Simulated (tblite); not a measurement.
## Run report: C₉H₁₅AlClN, frequency calculation

System: C₉H₁₅AlClN, SMILES C[CH2][Al-]([Cl])([CH2]C)[n+]1ccccc1.
Method: GFN2-xTB harmonic vibrations, gas phase (tblite 0.8.0).

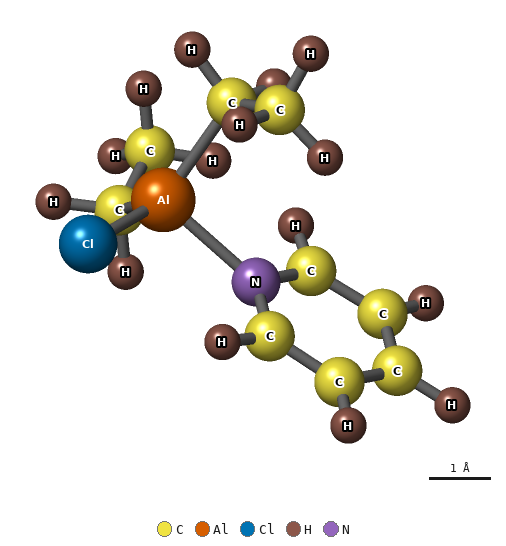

*The input geometry (ball-and-stick view, seen at a tilt). Sticks mark near contacts.*

Input:
```
{"job": {"kind": "ir", "xc": "GFN2-xTB", "basis": "xTB"}, "charge": 0, "multiplicity": 1}
C      2.457091    -0.718670     0.986211
C      1.259073    -0.420840     0.070148
Al    -0.203630     0.726089     0.885739
Cl     0.387711     2.472441     1.793147
C     -2.009573     0.821222    -0.019552
C     -2.287544    -0.141491    -1.182986
H      2.886992     0.207351     1.365556
H      3.240843    -1.262390     0.455824
H      2.154994    -1.321059     1.844385
H      0.875190    -1.377357    -0.310350
H      1.651620     0.088199    -0.822627
H     -2.846158     0.746042     0.693255
H     -2.093718     1.845005    -0.418417
H     -2.350605    -1.173265    -0.839335
H     -1.489140    -0.087384    -1.920731
H     -3.227713     0.098645    -1.683161
N     -0.567630    -0.500705     2.490314
C     -1.075525    -1.686200     2.179279
C     -1.227319    -2.696603     3.108068
C     -0.828623    -2.459444     4.417308
C     -0.298688    -1.219407     4.737189
C     -0.185765    -0.266854     3.738600
H     -1.354694    -1.801962     1.142417
H     -1.644433    -3.647563     2.817247
H     -0.928419    -3.227140     5.169505
H      0.023070    -0.993624     5.741439
H      0.221215     0.716705     3.923896
```

The first line tells a small driver script what to run in tblite; the rest is the geometry in Å.

Machine: 1 CPU thread, shared host.

Run as:
```bash
OMP_NUM_THREADS=1 python <driver script> task.json out
```

Log:
```
mode    cm-1     km/mol
  1     -12.6      0.15
  2      30.5      0.31
  3      36.1      0.33
  4      55.6      0.07
  5      67.1      0.20
  6      82.7      0.26
  7      95.0      1.46
  8     118.1      3.44
  9     129.7      0.39
 10     135.8      0.58
 11     182.5      2.68
 12     199.2      1.75
 13     214.1     11.19
 14     246.0     13.82
 15     279.3     27.80
 16     347.5      0.03
 17     388.4      5.80
 18     432.5     17.22
 19     525.3      0.98
 20     561.6     95.09
 21     595.1    123.73
 22     604.9    125.86
 23     610.2     58.41
 24     616.6     79.77
 25     683.8     24.25
 26     732.4      8.35
 27     894.7      0.31
 28     911.8      0.60
 29     918.4      2.26
 30     922.2      5.10
 31     926.2      7.25
 32     938.3      0.01
 33     980.9     11.95
 34     986.4     21.08
 35     990.8     13.95
 36    1036.0      9.36
 37    1045.9     14.45
 38    1079.8      1.08
 39    1093.6      3.05
 40    1098.2     14.28
 41    1162.7      0.35
 42    1189.8      7.89
 43    1232.6      1.14
 44    1237.4      9.34
 45    1250.5     28.80
 46    1256.4      8.11
 47    1263.7      3.16
 48    1307.8      4.81
 49    1410.9     10.23
 50    1411.7      0.07
 51    1414.1      1.83
 52    1435.1      1.43
 53    1480.1      5.20
 54    1481.3      4.97
 55    1510.6      0.64
 56    1512.8      0.52
 57    1516.5      1.13
 58    1517.4      1.58
 59    1562.5      6.13
 60    1578.1     10.32
 61    2837.0     53.72
 62    2861.5     66.08
 63    2863.5     68.67
 64    2888.6     48.41
 65    2970.4     84.82
 66    2971.8     86.63
 67    2983.6     56.02
 68    2999.9     58.96
 69    3009.9     31.85
 70    3018.2     30.60
 71    3079.7      0.53
 72    3080.4      0.93
 73    3092.2      4.88
 74    3107.3     17.39
 75    3109.8     11.05
ZPE 564.709  H(298)-E 609.823  G(298)-E 451.797 kJ/mol  S 530.02 J/(mol K)
```

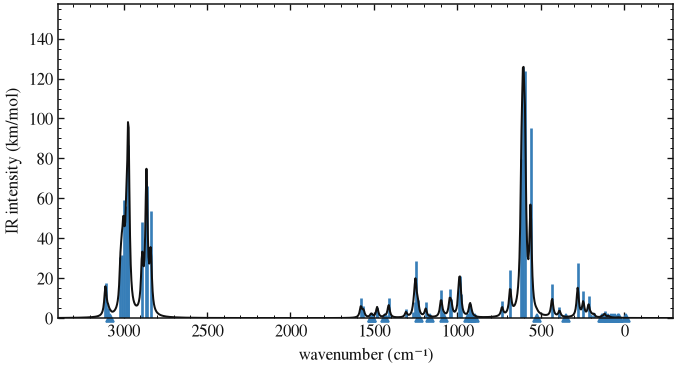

*Harmonic infrared spectrum, unscaled: sticks (degenerate modes added up, dark ones marked on the axis) with a Lorentzian envelope of 16 cm⁻¹ full width, scaled to the tallest stick; imaginary modes are drawn at negative wavenumbers.*

75 modes from 13i to 3110 cm⁻¹, 1 imaginary beyond 8i (13i cm⁻¹): not a clean minimum; so soft a mode can be a shallow saddle, an incomplete relaxation or noise of the force constants. The strongest line is at 605 cm⁻¹ (126 km/mol).

Results in brief:

```json
{"quantity": "outcome", "value": "converged"}
{"quantity": "total energy", "value": "−966.2645 eV"}
{"quantity": "zero-point energy", "value": "134.9680 kcal/mol"}
{"quantity": "wall time", "value": "2.3 s"}
{"quantity": "peak memory", "value": "0.3 GiB"}
```

Hardware: one thread of Arm Neoverse V1. The machine was shared with other jobs.
